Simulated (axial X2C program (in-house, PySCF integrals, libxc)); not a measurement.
**Relativistic diatomic calculation, with input and output: BiB⁻**

- system: BiB⁻, single determinant with Ω = 1/2.
- method: LDA, two-component X2C with atomic mean-field Coulomb and Gaunt terms, Bi dyall-acv3z, B dyall-av3z (cores contracted) (axial X2C program (in-house, PySCF integrals, libxc))

### Input file
```
{"zs": [83, 5], "q": -1, "bas": ["dyall-acv3z", "dyall-av3z"], "levels": ["PBE0", "HF", "LDA"], "cc": true, "r0": 2.36, "thr": -1.0, "nmax": 90, "npts": 10, "nst": 2, "ntry": 6}
```

The line is the task of a batch: nuclear charges, charge, bases, the levels to run, a first guess of the distance and further settings. This report covers LDA with spin-orbit coupling. The log is that of the reference distance 2.105 Å.

Hardware: 1 thread of Arm Neoverse V2, 24 GiB of memory available, shared host.

Launched within a batch (the task file carries these settings):
```bash
python <driver script> task.json out
```

### Log
```
two-component X2C + atomic mean field  LDA
basis functions 229  fitting functions 1232  grid points 5078
iter        total energy     max residual
   1     -21554.986726740     2.84e+00
   2     -21555.005602738     2.93e-02
   3     -21555.005922321     6.87e-02
   4     -21555.006014064     5.44e-02
   5     -21555.006030440     6.22e-03
   6     -21555.006033763     9.83e-03
   7     -21555.006035452     1.60e-03
   8     -21555.006035606     6.27e-04
   9     -21555.006035679     5.60e-04
  10     -21555.006035696     1.58e-04
  11     -21555.006035698     5.09e-05
  12     -21555.006035698     4.20e-06
converged
one-electron -29681.59893971  Coulomb 8438.16814506  exact exchange 0.00000000  xc functional -394.81202438  nuclear repulsion 104.32709859  atomic mean-field constant -21.09031526
```

### The points of the curve

| R (Å) | E (hartree) | dipole (D; origin at the first atom, positive when the second is positive) | highest filled (eV) | lowest empty (eV) |
| --- | --- | --- | --- | --- |
| 1.979 | −21555.002264 | −4.61 | 0.32 | 1.00 |
| 2.042 | −21555.005486 | −4.72 | 0.35 | 0.92 |
| 2.105 | −21555.006036 | −4.83 | 0.38 | 0.83 |
| 2.179 | −21555.004191 | −4.95 | 0.40 | 0.74 |
| 2.252 | −21555.000452 | −5.06 | 0.42 | 0.67 |

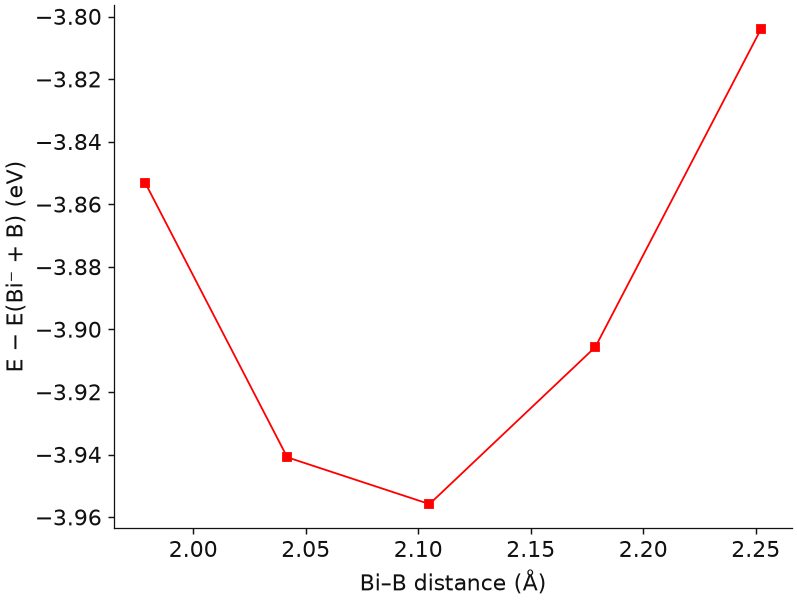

*Energy at 5 bond lengths, for one set of occupations held fixed; the line joins the points.*

A polynomial of degree 3 through 5 points gives rₑ = 2.088 Å, ωₑ = 617.1 cm⁻¹ and Bₑ = 0.3697 cm⁻¹. The minimum lies 3.96 eV below Bi⁻ + B, each computed as one determinant at the same level.

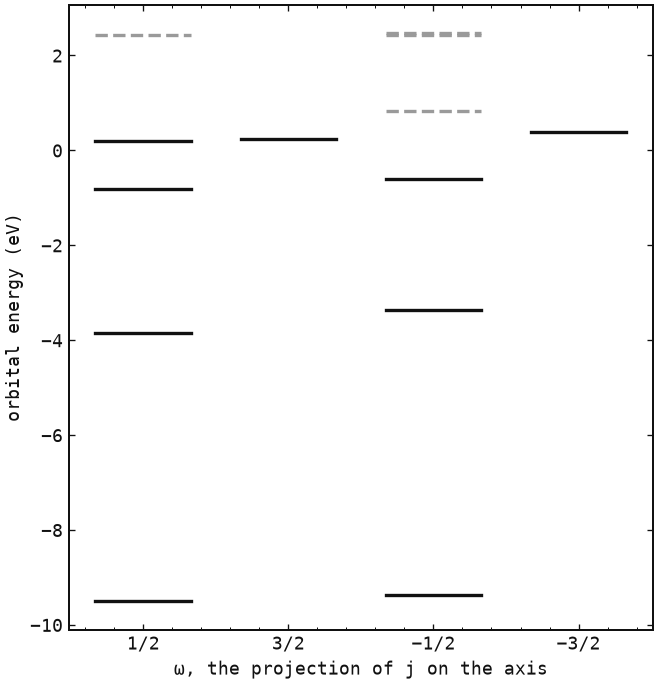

*Orbital energies near the frontier at 2.10 Å, filled (solid) and empty (dashed).*

The highest filled spinor (−3/2; 53 % Bi p, 39 % B p) lies at 0.38 eV, the lowest empty one (−1/2; 48 % B p, 22 % Bi p) at 0.83 eV. A filled level above zero is held only by the finite basis .

### Summary

```
                 quantity                                      value
                  outcome  converged; a filled level lies above zero
           bond length rₑ                                    2.088 Å
                       ωₑ                                 617.1 cm⁻¹
    energy at the minimum                       −21555.00611 hartree
depth below the fragments                                    3.96 eV
                wall time                                      6.4 s
              peak memory                                   0.66 GiB
```

### Remarks

The highest filled level (LDA, up to 0.42 eV) lies above zero. That is common for anions, where the functional's self-interaction leaves the outer electrons unbound; only the finite basis holds them, so such levels depend on it. To bear in mind: 5 of the 10 points asked for were kept.
